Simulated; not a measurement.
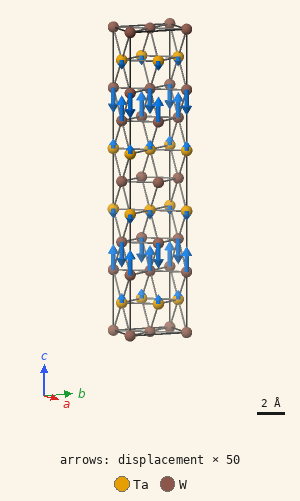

This is a relaxation of solid Ta$_{2}$W$_{3}$ (a generated structure, set up in Fmmm) (coarse preliminary run). The starting structure is drawn; blue arrows show the displacements (the part carried along by the change of the cell is left out), 50 times their true length.

Style: ball-and-stick. Shown: the conventional cell (4 times the calculation's cell), slightly off an axis. Lengths and directions refer to the drawn axes.

Method: DFT PBE, scalar-relativistic, plane waves, PAW.

The input:
```yaml
crystal:
  lattice:
    - [0.0, 2.29525527, 11.47627636]
    - [1.62299057, 0.0, 11.47627636]
    - [1.62299057, 2.29525527, 0.0]
  atoms:
    - { symbol: Ta, position: [0.6, 0.6, 0.4] }
    - { symbol: Ta, position: [0.4, 0.4, 0.6] }
    - { symbol: W, position: [0.2, 0.2, 0.8] }
    - { symbol: W, position: [0.8, 0.8, 0.2] }
    - { symbol: W, position: [0.0, 0.0, 0.0] }
basis:
  ecutwfc: 420
kpoints:
  mp_grid: { grid: [6, 6, 6] }
hamiltonian:
  xc: pbe
scf:
  occupations: { method: gaussian, width: 0.1 }
  lower_state_search: "off"
output:
  forces: true
  stress: true
  eigenvalues: true
relax:
  adjacent_minimum: "off"
  f_tol: 0.04
  max_steps: 70
  cell: { stress_tol: 0.4 }
```

Command:
```bash
dft run input.yaml --threads 4 --pin off --max-ram 8192MiB --backend cpu --events-out ev --progress --plain --runs-dir out
```

Q: Describe the change and its energy.

A: The largest moves relative to the cell, 0.039 Å, are those of W3 and W4. W4 goes along −c. Largest moves by element: W 0.039 Å, Ta 0.015 Å. The volume changes by −1.4 %, with a 3.246 → 3.230 Å (−0.5 %), b 4.591 → 4.614 Å (+0.5 %), c 22.953 → 22.629 Å (−1.4 %). Among the contacts that change: W3–W4 2.811 → 2.717 Å, W3–W4 (another image) 3.246 → 3.178 Å, Ta1–W5 2.811 → 2.792 Å, Ta1–Ta1 3.246 → 3.230 Å. The space group stays Fmmm (No. 69). After 4 accepted moves (6 points after the start) the energy has fallen by 9.8 meV per atom. Largest force component: 0.68 eV/Å at the start, 0.007 eV/Å at the end. The pressure goes from −3.48 to −0.02 GPa. The line search rejected the trial step at point 1 of the run, counted from 0. At 1 point the geometry stayed and the basis and grid were re-selected for the new cell (energy shift of 0.1 meV per atom at most each time).

Limits of the set-up: the k-point mesh may be coarse for a cell with partly filled bands.

The PBE cell relaxation behind this (5 atoms in its input) needed 23 s (wall time) on 4 threads of Intel Xeon at 2.7 GHz, with a peak memory of 0.54 GiB. The host was shared, so the time is rough. The program was a development build.
